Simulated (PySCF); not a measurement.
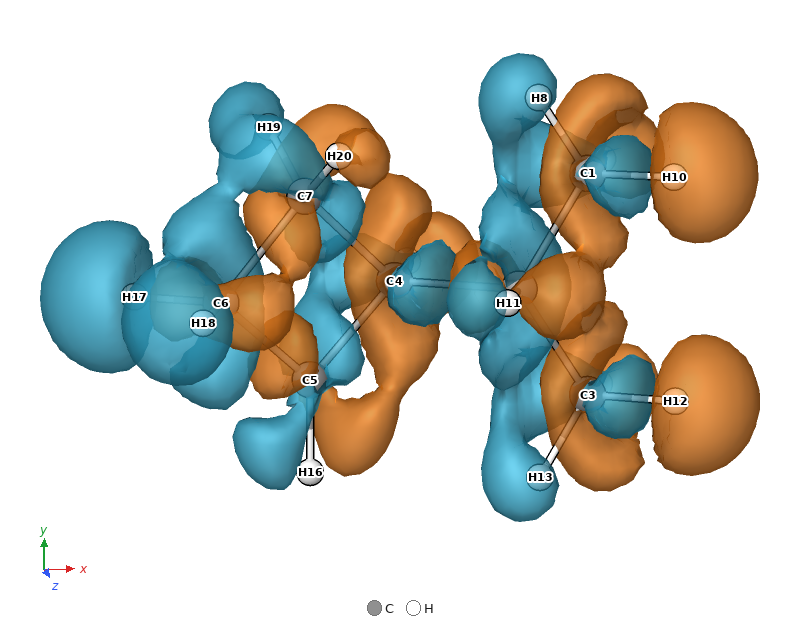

*C7H13, doublet, SMILES `CC(C)C1[CH]CC1`. Change of the electron density in a uniform field of 0.41 V/Å, surfaces at ±0.003 e/Å³ (light blue: gain, orange: loss).*

Method: BLYP/6-31+G*; geometry: GFN2-xTB; program: PySCF. No frequency check shows the geometry to be a minimum. The basis has diffuse s and p functions alone, which still leaves polarisabilities too small, most of all across bonds. The stability of the open-shell solution wasn't checked. GFN2-xTB doesn't know the spin state, so this open-shell geometry is rough.

The field was applied in both directions; the picture shows the one opposite to the script's first.

**Along which Cartesian direction does the field point?**

Along +x: electrons gather on the −x side, against the field.

**How large is the response?**

The induced dipole is 1.95 D (along the field); α along this axis, from the fields in both directions, is 96 bohr³ (14.2 Å³).

The PySCF run took 3.7 min on 1 thread of AMD EPYC (Zen 3) (shared host), peak memory 0.61 GiB.
